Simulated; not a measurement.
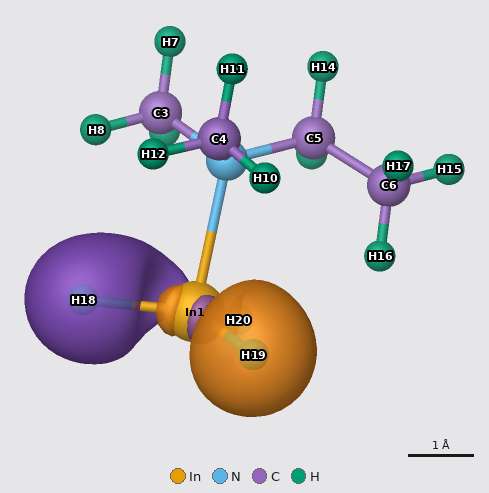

C$_{4}$H$_{14}$InN (In(NMe2Et)H3). The HOMO at ±0.15 Å⁻³ᐟ² (orange and purple are the two phases), seen across its widest extent.

Geometry: r2SCAN-D4/def2-SVP; core potentials replace the inner electrons of In.

All numbers below come from RKS PBE0-D4/def2-TZVP.

Input

```
crystal:
  periodic: [false, false, false]
  atoms:
    - {symbol: In, position_ang: [0.417404, -0.077488, -2.232372]}
    - {symbol: N, position_ang: [0.412723, -0.068561, 0.177240]}
    - {symbol: C, position_ang: [1.488411, -0.980577, 0.587205]}
    - {symbol: C, position_ang: [0.710536, 1.293594, 0.635599]}
    - {symbol: C, position_ang: [-0.873856, -0.568409, 0.713556]}
    - {symbol: C, position_ang: [-2.090967, 0.246834, 0.316582]}
    - {symbol: H, position_ang: [1.566293, -1.031094, 1.691362]}
    - {symbol: H, position_ang: [2.445464, -0.635431, 0.172353]}
    - {symbol: H, position_ang: [1.284415, -1.989362, 0.199110]}
    - {symbol: H, position_ang: [-0.043445, 1.997132, 0.259273]}
    - {symbol: H, position_ang: [0.739768, 1.346247, 1.742566]}
    - {symbol: H, position_ang: [1.689897, 1.600557, 0.240610]}
    - {symbol: H, position_ang: [-0.984081, -1.600645, 0.343470]}
    - {symbol: H, position_ang: [-0.795275, -0.626054, 1.820713]}
    - {symbol: H, position_ang: [-2.996685, -0.262811, 0.678229]}
    - {symbol: H, position_ang: [-2.171587, 0.344163, -0.777011]}
    - {symbol: H, position_ang: [-2.085724, 1.256418, 0.754363]}
    - {symbol: H, position_ang: [2.153763, -0.014485, -2.380891]}
    - {symbol: H, position_ang: [-0.479517, 1.384553, -2.537092]}
    - {symbol: H, position_ang: [-0.387538, -1.614591, -2.404846]}
basis:
  gaussian: {orbitals: def2-TZVP, initial_orbitals: start.molden}
hamiltonian: {xc: pbe0, dispersion: d4}
scf: {omitted_lower_state_checks: [starts]}
output: {orbitals: {seedname: orbitals}}
```

Command:

```sh
dft run in.yaml --threads 2 --pin off --events-out ev --progress --plain --max-ram 32768MiB --backend cuda --devices 0, --max-vram 18GiB
```

### Describe this orbital and give its energy.

By Hirshfeld shares it lies mainly on In1 (about 35 %), H19 (about 30 %) and H18 (about 30 %). Its energy is −7.23 eV.

Run time: the PBE0-D4/def2-TZVP single point behind this (20 atoms in its input) took 11 s of wall time on one NVIDIA H100 GPU, with 2 threads of AMD EPYC 7R13. The host and GPU were shared, and the program was a development build.
